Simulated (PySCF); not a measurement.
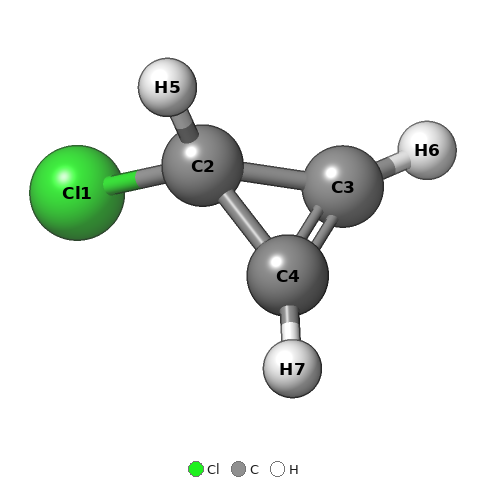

The computed structure is the end point of a PBE0-D3(BJ)/def2-SVP optimisation. No frequency run is at hand to confirm it as a minimum. Properties computed with B3LYP/pcJ-1 indirect spin-spin coupling, non-relativistic, gas phase (PySCF 2.14.0). Isotopes: 13C, 1H.

Give the spin–spin coupling constants of these pairs, with the number of bonds between them: C2/C4, C2/H5, C2/C3, C3/H6, C3/C4, C4/H7, C2/H7, C2/H6, C3/H7, C4/H6, H5/H7, H5/H6, H6/H7.

| pair | bonds apart | J (Hz) |
| --- | --- | --- |
| C2, C4 | 1 | 15.1 |
| C2, H5 | 1 | 232.3 |
| C2, C3 | 1 | 15.0 |
| C3, H6 | 1 | 246.8 |
| C3, C4 | 1 | 62.5 |
| C4, H7 | 1 | 246.8 |
| C2, H7 | 2 | 2.0 |
| C2, H6 | 2 | 2.0 |
| C3, H7 | 2 | 2.1 |
| C4, H6 | 2 | 2.1 |
| H5, H7 | 3 | −1.8 |
| H5, H6 | 3 | −1.8 |
| H6, H7 | 3 | 1.1 |

The B3LYP/pcJ-1 indirect spin-spin coupling run behind this (7 atoms in its input) took 11 s (wall time) on one thread (processor not recorded).
